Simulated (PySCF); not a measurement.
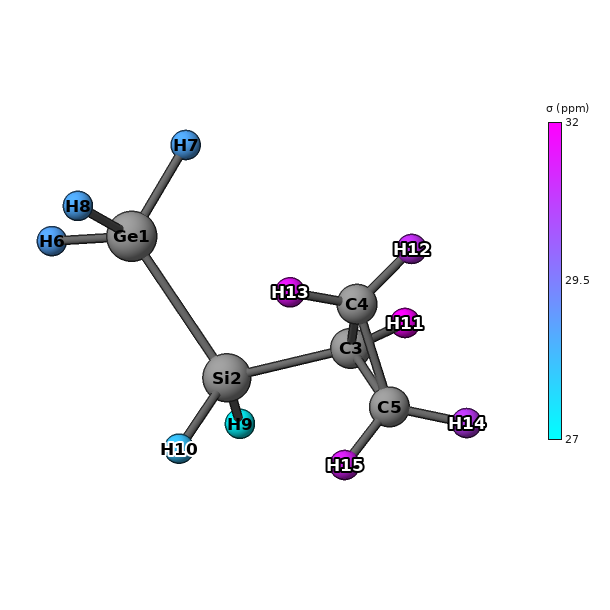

Atoms are coloured by their isotropic NMR shieldings (H only, the others grey). Geometry: an image of a reaction path computed with GFN2-xTB, not a minimum. Method: GIAO PBE0/pcSseg-1 NMR shielding, non-relativistic, gas phase (PySCF 2.14.0).

Q: Which H atom is the most shielded (lowest chemical shift)?

A: H11 (31.96 ppm).

Q: Which H atom is the least shielded (highest chemical shift)?

A: H9 (27.17 ppm).

Q: How wide is the range of H shifts?

A: 4.79 ppm.

Give the isotropic NMR shieldings of the H atoms atom by atom.

```csv
atom,σ (ppm)
H6,28.71
H7,28.63
H8,28.61
H9,27.17
H10,28.14
H11,31.96
H12,30.99
H13,31.57
H14,30.83
H15,31.37
```

Cost: the PBE0/pcSseg-1 NMR shielding run behind this (15 atoms in its input) needed 21 s of wall time on one thread of Arm Neoverse V2, with a peak memory of 0.8 GiB. The host was shared, so the time is rough.
